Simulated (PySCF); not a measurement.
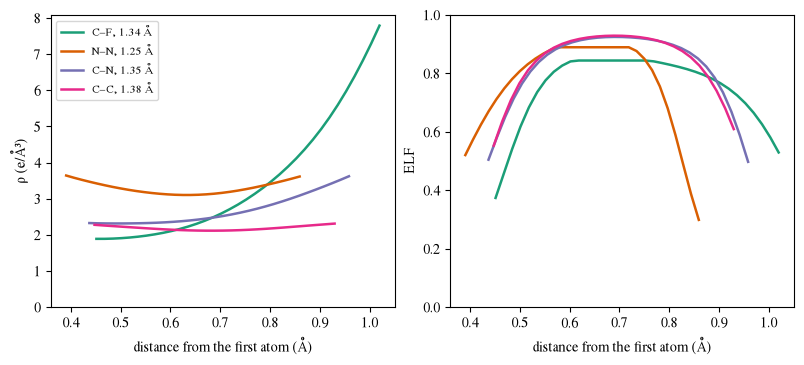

Figure 1: C3HF3N2S (SMILES FC(F)(F)c1csnn1). Total electron density and ELF along straight lines between neighbouring atoms. The curves leave out the atomic cores.

Geometry: GFN2-xTB.

Level of theory: B3LYP/def2-SVPD, SCF density, gas phase in PySCF 2.14.0.

The calculation's input:

```
{"job": {"kind": "uv", "xc": "B3LYP", "basis": "def2-SVPD", "nstates": 8, "ntriplets": 3}, "charge": 0, "multiplicity": 1}
F     -1.954401    -0.941201    -0.808617
C     -1.389473    -0.113186     0.077171
F     -1.877336    -0.434877     1.280446
F     -1.840787     1.120636    -0.205211
C      0.105604    -0.164758     0.034321
C      0.951712     0.884161    -0.251222
S      2.542763     0.292404    -0.169375
N      2.004794    -1.224531     0.218235
N      0.759483    -1.313146     0.287133
H      0.706523     1.899153    -0.485410
```

Launched as:

```sh
OMP_NUM_THREADS=1 python probes_run.py task.json out
```

Question: What can be read from the curves?

Answer: C–F (1.34 Å): ρ at the midpoint is about 2.4 e/Å³; the ELF peaks at about 0.85 between the atoms (a shared but strongly polarised pair).
N–N (1.25 Å): the density is about 3.1 e/Å³ at the midpoint; the ELF peaks at about 0.90 between the atoms, as expected for a covalent bond.
C–N (1.35 Å): ρ is about 2.5 e/Å³ halfway; the ELF peaks at about 0.90 between the atoms: a covalent bond.
C–C (1.38 Å): ρ at the midpoint is about 2.1 e/Å³; the ELF peaks at about 0.95 between the atoms; localised, covalent bonding.

The TDDFT B3LYP/def2-SVPD run behind this (10 atoms in its input) needed 96 s on one thread (processor not recorded).
